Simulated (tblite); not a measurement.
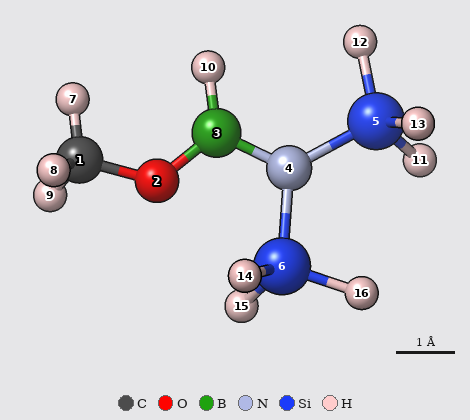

Fig. 1: The structure as given in the input (ball-and-stick view, seen at a tilt; atoms are numbered from 1 in the order of the input).

Run report: CH₁₀BNOSi₂, frequency calculation

System: CH₁₀BNOSi₂, SMILES COBN([SiH3])[SiH3].
Method: GFN2-xTB harmonic vibrations, gas phase (tblite 0.8.0).

## Log
```
mode    cm-1     km/mol
  1      58.3      1.56
  2      79.7      0.05
  3     102.1      4.88
  4     117.4      0.57
  5     141.8      1.41
  6     200.3      1.94
  7     203.1      2.08
  8     286.2      1.96
  9     324.9      7.23
 10     398.9      3.21
 11     563.8     17.74
 12     575.6      0.47
 13     578.7      7.06
 14     606.5    178.68
 15     667.7     52.61
 16     761.9    172.15
 17     764.9     40.51
 18     772.9    135.55
 19     782.8     66.44
 20     792.9    375.97
 21     795.6    525.04
 22     818.9    410.25
 23     954.6     39.75
 24    1001.1    268.03
 25    1065.4    110.07
 26    1136.1      1.73
 27    1137.5      9.93
 28    1237.5     48.93
 29    1308.3    901.41
 30    1412.3     13.43
 31    1475.1      2.63
 32    1480.9      5.23
 33    2205.8    283.24
 34    2212.8     77.76
 35    2228.6    536.80
 36    2258.3    443.02
 37    2259.3    266.47
 38    2262.5    244.04
 39    2541.1    225.43
 40    2944.2     35.86
 41    2945.9     37.31
 42    2961.5     45.86
ZPE 283.657  H(298)-E 313.330  G(298)-E 192.595 kJ/mol  S 404.95 J/(mol K)
```

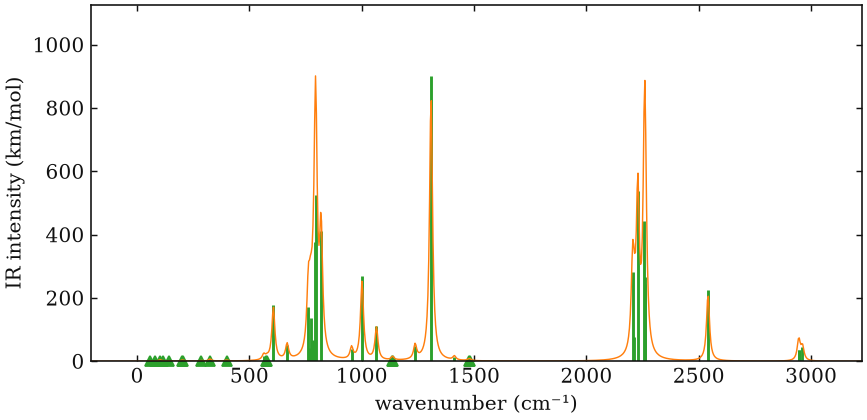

Fig. 2: Harmonic infrared spectrum, unscaled: sticks (degenerate modes added up, dark ones marked on the axis) with a Lorentzian envelope of 16 cm⁻¹ full width, scaled to the tallest stick. 42 modes from 58 to 2962 cm⁻¹, none imaginary. The strongest line is at 1308 cm⁻¹ (901 km/mol).

This output came from the following input.

## The input
```
{"job": {"kind": "ir", "xc": "GFN2-xTB", "basis": "xTB"}, "charge": 0, "multiplicity": 1}
C      2.782066    -0.108861     0.295605
O      1.410605     0.174931     0.286368
B      0.460026    -0.603039    -0.274395
N     -0.851433    -0.092528    -0.145615
Si    -2.281721    -0.880440    -0.738428
Si    -0.887120     1.439729     0.716317
H      3.001047    -1.040121    -0.234779
H      3.123134    -0.197735     1.331103
H      3.320390     0.713305    -0.183941
H      0.708644    -1.617768    -0.820219
H     -2.984299     0.042730    -1.636166
H     -1.869630    -2.083535    -1.459247
H     -3.132847    -1.231350     0.404672
H     -0.380731     1.252932     2.074866
H     -0.128608     2.437627    -0.035681
H     -2.304721     1.812011     0.755767
```

The first line tells a small driver script what to run in tblite; the rest is the geometry in Å.

Launch command:
```bash
OMP_NUM_THREADS=1 python <driver script> task.json out
```

## Key numbers

```tsv
quantity	value
outcome	converged
total energy	−518.2649 eV
zero-point energy	67.7950 kcal/mol
hardware	1 CPU thread, shared host
peak memory	0.19 GiB
```

The GFN2-xTB harmonic vibrations run behind this (16 atoms in its input) took 0.33 s on one thread of AMD EPYC 9R45. The machine was shared with other jobs.
